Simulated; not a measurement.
# Band structure of 1T-PbI₂ bilayer in an electric field

1T-PbI₂ bilayer; a = 4.554 Å in the plane. A PBE calculation by the program (a plane-wave cutoff of 420 eV and 12 × 12 × 1 k-points). The field stands at right angles to the layer. Each panel has its zero at its own valence-band top.

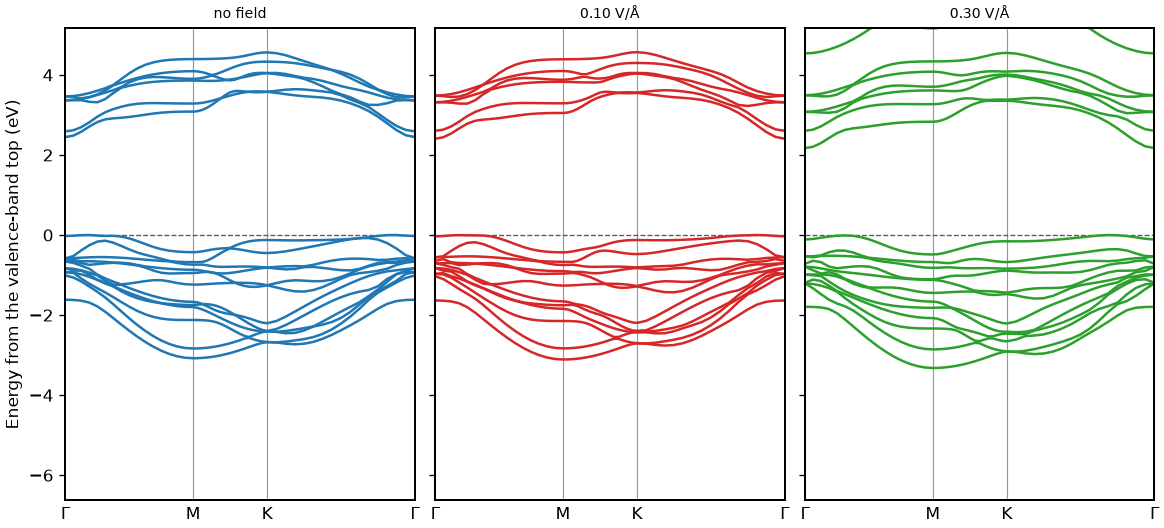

| field | gap on the path (eV) | smallest vertical gap (eV) | valence top | conduction bottom |
| --- | --- | --- | --- | --- |
| no field | 2.45 | 2.47 | between Γ and K (about 12 % of the way from Γ) | Γ |
| 0.10 V/Å | 2.41 | 2.44 | between Γ and K (about 19 % of the way from Γ) | Γ |
| 0.30 V/Å | 2.17 | 2.28 | between Γ and K (about 31 % of the way from Γ) | Γ |

The gap on this path is largest with no field, 2.45 eV, and smallest with 0.30 V/Å, 2.17 eV. PBE as a rule gives too small a gap, so the measured one is probably larger. Spin–orbit coupling is left out.

Measured cost of the runs behind these results (PBE-D3(BJ), PbI2, 6 atoms, k-mesh 12×12×1, cutoff 420 eV), all on 4 threads of Intel Xeon at 2.50GHz (Skylake/Cascade Lake), shared host:

| run | runs | wall time |
| --- | --- | --- |
| SCF, bands and DOS | 1 | 69 s |
| SCF and bands | 2 | 71 to 78 s each |
